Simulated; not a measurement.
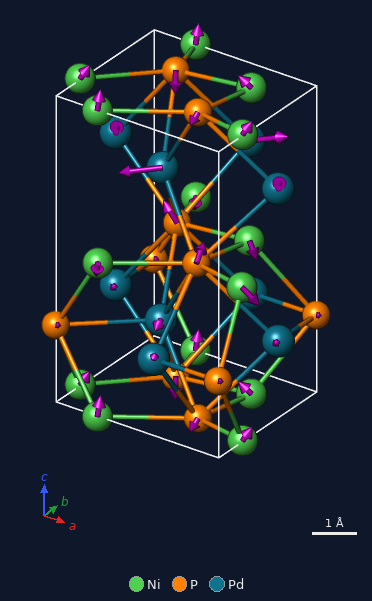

This is a relaxation of crystalline Ni6P5Pd6 (a generated structure, set up in P1) (coarse preliminary run). The starting structure is drawn; purple arrows show the displacements (the part carried along by the change of the cell is left out), 10 times their true length.

The picture is a ball-and-stick view of the cell of the calculation, seen slightly off an axis.

Case: 1 of 6 P atoms taken out at random.

Level of theory: DFT PBE, scalar-relativistic, plane waves, PAW. Set-up: plane-wave cutoff 420 eV; k-point mesh 3 × 3 × 2; occupations gaussian; smearing width 0.1 eV; mesh shifted by (0, 0, 0.5); no spin polarisation; cell and atoms relaxed; force threshold 0.04 eV/Å; at most 50 steps.

Q: Atoms of which element are displaced furthest, and by how much?

A: Palladium: up to 0.11 Å, against 0.07 Å for phosphorus.

Q: What did the optimiser do to the structure, and how much energy did it gain?

A: A Pd atom moves most relative to the cell: 0.11 Å roughly along [3 1 1]. Largest moves by element: Pd 0.11 Å, P 0.07 Å, Ni 0.06 Å. Cell: a = b 6.035 → 5.929 Å (−1.8 %), c 7.289 → 7.266 Å (−0.3 %). Volume −3.8 %. Among the contacts that change: Ni–P 2.353 → 2.244 Å, P–Pd 2.618 → 2.534 Å, Ni–P 2.320 → 2.242 Å, P–Pd 2.442 → 2.368 Å. Among the angles between lasting bonds that change: P–Pd–P 155.7° → 150.5°, P–Pd–P 155.2° → 150.4°, P–Pd–P 154.2° → 150.4°. The space group (tolerance 0.01 Å) goes from P1 (No. 1) to P-62m (No. 189). Over 3 accepted moves (4 points after the start) the energy falls by 20.7 meV per atom. The largest force component goes from 0.41 to 0.035 eV/Å. Pressure: −6.28 GPa at the start and −0.06 GPa at the end. The SCF was repeated once at an unchanged geometry on a basis and grid sized afresh for the cell, which shifted the energy by 0.2 meV per atom at most. Cost: 57 s on 4 threads of Arm Neoverse V2 (shared host), peak memory 1 GiB.

Limits of the set-up: the k-point mesh is coarse for a cell with partly filled bands.
